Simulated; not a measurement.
**Run report: YZn₂Cu, single-point calculation (part 1 of 2)**

YZn₂Cu (8 atoms in the cell), computed with DFT, r2SCAN, paw_fr, spin-orbit coupling.

The structure is a generated one, with these elements put on the sites of a known structure type; it need not be a known phase. Figures and captions count atoms from 1; the log counts them from 0 in places.

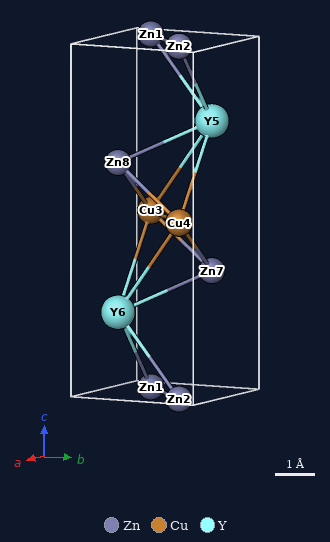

**Figure 1.** The input geometry (ball-and-stick view of the cell of the calculation, seen at an oblique angle; atoms are numbered from 1 in the order of the input). Near neighbours in the crystal (not all of them lie inside the picture): Zn has 4 Y at 2.85 Å and 4 Zn at 2.55 to 2.58 Å; Cu has 4 Cu at 2.55 to 2.58 Å, 4 Y at 3.08 Å and 4 Zn at 2.35 Å; Y has 4 Cu at 3.08 Å and 8 Zn at 2.75 to 2.85 Å; Zn has 4 Cu at 2.35 Å and 4 Y at 2.75 to 2.77 Å.

### The input
```yaml
crystal:
  lattice:
    - [2.554795, 2.582375, 0.0]
    - [2.554795, -2.582375, 0.0]
    - [0.0, 0.0, -9.363157]
  atoms:
    - { symbol: Zn, position: [0.25, 0.25, 0.0] }
    - { symbol: Zn, position: [0.75, 0.75, 0.0] }
    - { symbol: Cu, position: [0.25, 0.25, 0.5] }
    - { symbol: Cu, position: [0.75, 0.75, 0.5] }
    - { symbol: "Y", position: [0.25, 0.75, 0.76584] }
    - { symbol: "Y", position: [0.75, 0.25, 0.23416] }
    - { symbol: Zn, position: [0.25, 0.75, 0.3414] }
    - { symbol: Zn, position: [0.75, 0.25, 0.6586] }
  symmetry: { tolerance: 0.0003 }
kpoints:
  mp_grid: { grid: [5, 5, 2], shift: [0, 0, 0] }
magnetization:
  noncollinear: true
  spin_orbit: true
scf:
  occupations: { method: tetrahedron }
hamiltonian:
  pseudopotentials: { kind: paw_fr }
  xc: r2scan
basis:
  ecutwfc: 500
output:
  forces: true
  stress: true
  eigenvalues: true
  write_density: true
  write_potential: true
  elf: true
  volumetric_format: npy
```

Run on 1 thread of an x86-64 CPU, shared host.

Run as:
```bash
dft run input.yaml --threads 1 --pin off --max-ram 2560MiB --backend cpu --events-out ev --progress --plain --runs-dir out
```

### What the program printed
```
Warning: output.forces, output.stress, relax.cell or npt_langevin: where a Kohn–Sham band that disperses or a degenerate level is filled in part under the method tetrahedron, the forces or the stress that this run publishes need not agree with its energy (scf.occupations.method in the input reference, under Limitations); prefer a smearing scheme for the forces or the stress
band count auto-derived: 134 (N_el = 108.0; filled up to band 108; 130 by the electrons, moments and atoms)
Engine: dft, x86_64-unknown-linux-gnu
Pseudopotentials: kind: paw_fr
Pseudopotential: Zn, paw_fr, valence charge 12, recommended cutoff 500 eV (meta_gga), Zn.paw#standard-fr
Pseudopotential: Cu, paw_fr, valence charge 19, recommended cutoff 500 eV (meta_gga), Cu.paw#standard-fr
Pseudopotential: Y, paw_fr, valence charge 11, recommended cutoff 500 eV (meta_gga), Y.paw#standard-fr
Functional definition: r2SCAN
  parameter k0 = 0.174
  parameter k1 = 0.065
  parameter a1 = 4.9479
  exchange = r2scan_x(k0 = k0, k1 = k1, a1 = a1)
  correlation = r2scan_c
non-collinear run that drives no moment, with spin-orbit: no starting moment large enough to seed its density (crystal.atoms[].spin), no starting occupations that ask for one, no magnetisation constraint and no magnetic field, so the semilocal B_xc is pinned to zero
Crystal: 8 atoms, lattice volume = 123.546 Å³
Basis set: ecut = 500 eV, 3167 PW (Γ), exchange–correlation on 108×108×288 points (64 copies of the dense FFT grid, shifted against one another)
Bands: 134, of which v1, the nominal top of the filled ones, is band 108 counted from 1 (107 counted from 0)
Symmetry: 8 space group operations + 8 with time reversal
Magnetic group: BNS 67.502 (UNI 600), of the structure as read, at distance tolerance 1.5e-3 Å
k-points: 18 of 50
Projection manifold: j_resolved (fully-relativistic pseudo-atomic orbitals)
Non-local potential: Zn, projectors of the file, l = 0: 2, l = 1: 4, l = 2: 6, l = 3: 2
Non-local potential: Cu, projectors of the file, l = 0: 3, l = 1: 4, l = 2: 6, l = 3: 2
Non-local potential: Y, projectors of the file, l = 0: 3, l = 1: 4, l = 2: 4, l = 3: 2
PAW form: soft (Blöchl's): semilocal exchange-correlation on the pseudo side does not see the compensation charge
PAW frozen core: Zn, regenerated for the run's functional (the file was generated under x = pbe(κ = 0.804, μ = 0.2195149727645171), c = pbe(β = 0.06672455060314922))
PAW frozen core: Cu, regenerated for the run's functional (the file was generated under x = pbe(κ = 0.804, μ = 0.2195149727645171), c = pbe(β = 0.06672455060314922))
PAW frozen core: Y, regenerated for the run's functional (the file was generated under x = pbe(κ = 0.804, μ = 0.2195149727645171), c = pbe(β = 0.06672455060314922))
PAW one-centre angular grid: Zn, 590 points (default); XC on 297 of its mesh's 2673 points in the sphere
PAW one-centre angular grid: Cu, 590 points (default); XC on 160 Gauss nodes
PAW one-centre angular grid: Y, 590 points (default); XC on 160 Gauss nodes
Initial density: superposition of atomic densities (chi_scale 0.1, normalization cell, long waves kept (reshape's long-wave potential 0.55 eV rms))
Initial wavefunctions: pseudopotential atomic-orbital guess
Functional: x = r2scan, c = r2scan; τ floored in thin density (d = 2e-4 eV/Å³)
SCF iter   1: F=—  HF=-34304.559100 eV  |F-HF|=—  |Δ(HF+E_count)|=         —  Δρ=8.61e-1  dr2=1.40e3  dr2_τ=1.35e0  dr2_m=0.00e0 (ungated)  ethr=3.10e-3  |M|=0.00e0 ∫|m|=0.00e0 μB  |m|>n=0.0e0 m-floor=0.0e0 τ_xc=0.0e0  β_m=0.30  ⟨swp⟩=6.1  Hψ=5802  notcnv=0  defer=134
preconditioner: auto → Kerker (q_TF=auto, 2.668 Å⁻¹)  [metal: no gap  n_scr=46 (ndim 8)  ℏωp=31.3 eV  f_vac=0.000]
spin=Noncollinear: Kerker preconditioning applied to the charge; magnetization (m_x, m_y, m_z) channels mix plain (no charge-response kernel on spin).
SCF iter   2: F=—  HF=-34304.240102 eV  |F-HF|=—  |Δ(HF+E_count)|=   3.19e-1  Δρ=3.88e-1  dr2=9.35e1  dr2_τ=2.83e0  dr2_m=0.00e0 (ungated)  ethr=3.10e-3  |M|=0.00e0 ∫|m|=0.00e0 μB  |m|>n=0.0e0 m-floor=0.0e0 τ_xc=0.0e0  β_m=0.26  ⟨swp⟩=3.8  Hψ=3350  notcnv=0  defer=286
SCF iter   3: F=—  HF=-34267.657398 eV  |F-HF|=—  |Δ(HF+E_count)|=    3.66e1  Δρ=2.10e-1  dr2=2.75e1  dr2_τ=7.80e-2  dr2_m=0.00e0 (ungated)  ethr=3.10e-3  |M|=0.00e0 ∫|m|=0.00e0 μB  |m|>n=0.0e0 m-floor=0.0e0 τ_xc=0.0e0  β_m=0.58  ⟨swp⟩=3.6  Hψ=3184  notcnv=0  defer=254
SCF iter   4: F=—  HF=-34262.072256 eV  |F-HF|=—  |Δ(HF+E_count)|=    5.59e0  Δρ=3.72e-2  dr2=4.61e0  dr2_τ=2.24e-3  dr2_m=0.00e0 (ungated)  ethr=3.10e-3  |M|=0.00e0 ∫|m|=0.00e0 μB  |m|>n=0.0e0 m-floor=0.0e0 τ_xc=0.0e0  β_m=0.67  ⟨swp⟩=3.8  Hψ=2898  notcnv=0  defer=272
SCF iter   5: F=—  HF=-34262.138456 eV  |F-HF|=—  |Δ(HF+E_count)|=   6.62e-2  Δρ=3.97e-2  dr2=1.15e0  dr2_τ=1.56e-3  dr2_m=0.00e0 (ungated)  ethr=3.10e-3  |M|=0.00e0 ∫|m|=0.00e0 μB  |m|>n=0.0e0 m-floor=0.0e0 τ_xc=0.0e0  β_m=0.62  ⟨swp⟩=2.1  Hψ=1803  notcnv=0  defer=262
SCF iter   6: F=—  HF=-34262.032427 eV  |F-HF|=—  |Δ(HF+E_count)|=   1.06e-1  Δρ=2.43e-2  dr2=4.68e-1  dr2_τ=5.71e-4  dr2_m=0.00e0 (ungated)  ethr=1.07e-3  |M|=0.00e0 ∫|m|=0.00e0 μB  |m|>n=0.0e0 m-floor=0.0e0 τ_xc=0.0e0  β_m=0.81  ⟨swp⟩=2.0  Hψ=1461  notcnv=0  defer=262
SCF iter   7: F=—  HF=-34261.971359 eV  |F-HF|=—  |Δ(HF+E_count)|=   6.11e-2  Δρ=8.96e-3  dr2=6.65e-2  dr2_τ=7.49e-5  dr2_m=0.00e0 (ungated)  ethr=4.33e-4  |M|=0.00e0 ∫|m|=0.00e0 μB  |m|>n=0.0e0 m-floor=0.0e0 τ_xc=0.0e0  β_m=0.61  ⟨swp⟩=2.7  Hψ=2040  notcnv=0  defer=262
SCF iter   8: F=—  HF=-34261.959481 eV  |F-HF|=—  |Δ(HF+E_count)|=   1.19e-2  Δρ=6.67e-3  dr2=5.76e-2  dr2_τ=6.13e-5  dr2_m=0.00e0 (ungated)  ethr=6.16e-5  |M|=0.00e0 ∫|m|=0.00e0 μB  |m|>n=0.0e0 m-floor=0.0e0 τ_xc=0.0e0  β_m=0.80  ⟨swp⟩=2.2  Hψ=2202  notcnv=0  defer=254
SCF iter   9: F=—  HF=-34261.958142 eV  |F-HF|=—  |Δ(HF+E_count)|=   1.34e-3  Δρ=4.57e-3  dr2=2.97e-2  dr2_τ=3.08e-5  dr2_m=0.00e0 (ungated)  ethr=5.34e-5  |M|=0.00e0 ∫|m|=0.00e0 μB  |m|>n=0.0e0 m-floor=0.0e0 τ_xc=0.0e0  β_m=0.90  ⟨swp⟩=2.0  Hψ=1136  notcnv=0  defer=254
SCF iter  10: F=—  HF=-34261.956858 eV  |F-HF|=—  |Δ(HF+E_count)|=   1.28e-3  Δρ=3.42e-3  dr2=1.40e-2  dr2_τ=7.54e-6  dr2_m=0.00e0 (ungated)  ethr=2.75e-5  |M|=0.00e0 ∫|m|=0.00e0 μB  |m|>n=0.0e0 m-floor=0.0e0 τ_xc=0.0e0  β_m=0.77  ⟨swp⟩=2.1  Hψ=1132  notcnv=0  defer=254
SCF iter  11: F=—  HF=-34261.955270 eV  |F-HF|=—  |Δ(HF+E_count)|=   1.59e-3  Δρ=5.68e-4  dr2=4.24e-4  dr2_τ=6.01e-7  dr2_m=0.00e0 (ungated)  ethr=1.30e-5  |M|=0.00e0 ∫|m|=0.00e0 μB  |m|>n=0.0e0 m-floor=0.0e0 τ_xc=0.0e0  β_m=0.63  ⟨swp⟩=2.1  Hψ=1465  notcnv=0  defer=254
SCF iter  12: F=—  HF=-34261.955170 eV  |F-HF|=—  |Δ(HF+E_count)|=   1.00e-4  Δρ=1.24e-4  dr2=3.30e-5  dr2_τ=3.01e-8  dr2_m=0.00e0 (ungated)  ethr=3.92e-7  |M|=0.00e0 ∫|m|=0.00e0 μB  |m|>n=0.0e0 m-floor=0.0e0 τ_xc=0.0e0  β_m=0.81  ⟨swp⟩=2.6  Hψ=1886  notcnv=0  defer=254
SCF iter  13: F=—  HF=-34261.955316 eV  |F-HF|=—  |Δ(HF+E_count)|=   1.46e-4  Δρ=3.46e-5  dr2=1.01e-6  dr2_τ=4.57e-9  dr2_m=0.00e0 (ungated)  ethr=3.05e-8  |M|=0.00e0 ∫|m|=0.00e0 μB  |m|>n=0.0e0 m-floor=0.0e0 τ_xc=0.0e0  β_m=0.91  ⟨swp⟩=2.4  Hψ=1882  notcnv=0  defer=254
SCF iter  14: F=—  HF=-34261.955324 eV  |F-HF|=—  |Δ(HF+E_count)|=   7.37e-6  Δρ=3.43e-5  dr2=9.79e-7  dr2_τ=1.37e-9  dr2_m=0.00e0 (ungated)  ethr=9.39e-10  |M|=0.00e0 ∫|m|=0.00e0 μB  |m|>n=0.0e0 m-floor=0.0e0 τ_xc=0.0e0  β_m=0.95  ⟨swp⟩=2.6  Hψ=2103  notcnv=0  defer=254
SCF iter  15: F=—  HF=-34261.955323 eV  |F-HF|=—  |Δ(HF+E_count)|=   7.60e-7  Δρ=9.69e-6  dr2=1.42e-7  dr2_τ=2.26e-10  dr2_m=0.00e0 (ungated)  ethr=9.07e-10  |M|=0.00e0 ∫|m|=0.00e0 μB  |m|>n=0.0e0 m-floor=0.0e0 τ_xc=0.0e0  β_m=0.98  ⟨swp⟩=2.2  Hψ=1600  notcnv=0  defer=254
SCF iter  16: F=-34261.955323 eV  HF=-34261.955323 eV  |F-HF|=5.75e-10  |Δ(HF+E_count)|=   8.66e-8  Δρ=3.75e-6  dr2=1.82e-8  dr2_τ=4.07e-11  dr2_m=0.00e0 (ungated)  ethr=9.26e-11  |M|=0.00e0 ∫|m|=0.00e0 μB  |m|>n=0.0e0 m-floor=0.0e0 τ_xc=0.0e0  ⟨swp⟩=12.4  Hψ=9006  notcnv=0
SCF 1 converged in 16 iterations: F = -34261.955323 eV  dr2 = 1.82e-8
  greatest PAW one-centre occupation: 1.000 electrons in one spin orbital (limit 2), on the Cu atom at site 3 (counted from 0), in its partial waves of l = 0
```

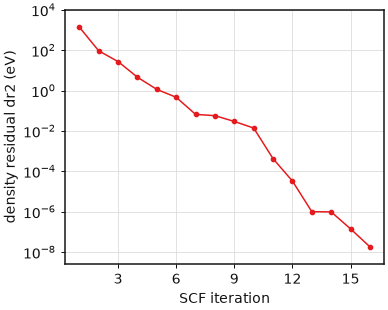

**Figure 2.** Convergence of the self-consistent field: density residual dr2 against the SCF iteration. The residual falls at every step.

```
SCF converged after 16 iterations
Stability not checked: this state was not tested for a lower state beside it, because cold or Methfessel-Paxton smearing, or corrected tetrahedra, fill the levels in a way that the test cannot read (fill_not_monotonic; see scf.lower_state_search)
Magnetization: |M| = 0.0000 μB,  M = (+0.0000, +0.0000, +0.0000) μB
Absolute magnetization: 0.0000 μB (∫|m|)
  site 0: m = (+0.0000, +0.0000, +0.0000) μB, |m| = 0.0000 μB  (R = 1.05 Å)
  site 1: m = (+0.0000, +0.0000, +0.0000) μB, |m| = 0.0000 μB  (R = 1.05 Å)
  site 2: m = (+0.0000, +0.0000, +0.0000) μB, |m| = 0.0000 μB  (R = 0.97 Å)
  site 3: m = (+0.0000, +0.0000, +0.0000) μB, |m| = 0.0000 μB  (R = 0.97 Å)
  site 4: m = (+0.0000, +0.0000, +0.0000) μB, |m| = 0.0000 μB  (R = 1.13 Å)
  site 5: m = (+0.0000, +0.0000, +0.0000) μB, |m| = 0.0000 μB  (R = 1.13 Å)
  site 6: m = (+0.0000, +0.0000, +0.0000) μB, |m| = 0.0000 μB  (R = 0.97 Å)
  site 7: m = (+0.0000, +0.0000, +0.0000) μB, |m| = 0.0000 μB  (R = 0.97 Å)
Free energy (F): -34261.955323 eV
Harris-Foulkes:  -34261.955323 eV  (|F-HF|=5.75e-10)
Internal energy: -34261.947071 eV  (E = F + TS)
E sigma→0 (E₀):  -34261.955323 eV
Entropy (-TS):   -0.008252 eV (-1.031 meV/atom)
Fermi energy:    13.939571 eV
--- Per-component energies (eV) ---
  E_band       = -736.047077
  E_kinetic    = 1756.606301
  E_local      = -20558.401239  (includes V_loc(G=0)·N_el)
  E_nonlocal   = 3324.598163
  E_hartree    = 9138.129712
  E_xc         = -1016.797174
  E_vxc        = -934.848923  (∫ρ·V_xc dr)
  E_paw        = -16380.330024  (= ΣΔE_a)
  E_vpaw       = -2657.392742  (= ΣTr[D̂ρ^β])
  E_aug_tail   = 0.000058  (compensation charges beyond the density's cutoff)
  E_vtau       = 57.136219  (kinetic-family band-sum trace: ∫τ·v_τ [+ j·A + Jᵃ·Aᵃ] dr)
  E_ewald      = -10524.159463
  E_core_change = -1.593404  (= ΣΔE_core)
  E_smearing   = -0.008252  (= −TS)
  E_closure    = 0.000000  (closes the sum)
  Σ components = -34261.955323   (vs F -34261.955323, Δ=0.00e0)
--- Forces (eV/Å), atoms counted from 1 ---
  atom   1  Zn     0.00000000     0.00000000    -0.00000000
  atom   2  Zn     0.00000000    -0.00000000     0.00000000
  atom   3  Cu     0.00000000    -0.00000000     0.00000000
  atom   4  Cu     0.00000000     0.00000000    -0.00000000
  atom   5  Y      0.00000000     0.00000000     0.50660448
  atom   6  Y      0.00000000    -0.00000000    -0.50660448
  atom   7  Zn     0.00000000     0.00000000     0.38436784
  atom   8  Zn     0.00000000    -0.00000000    -0.38436784
  max |Σ_I F_I| component: 5.55e-17 eV/Å
--- Stress (GPa, compression-positive) ---
       24.244627       0.000000      -0.000000
        0.000000      22.895837       0.000000
       -0.000000       0.000000      20.786210
  P = ⅓ Tr σ = 22.6422 GPa (226.422 kbar)
--- Band table (eV; the first three rows and the last of 18) ---
```

The run behind this (8 atoms in its input) needed 2.4 min on one thread (processor not recorded). The program was a development build.
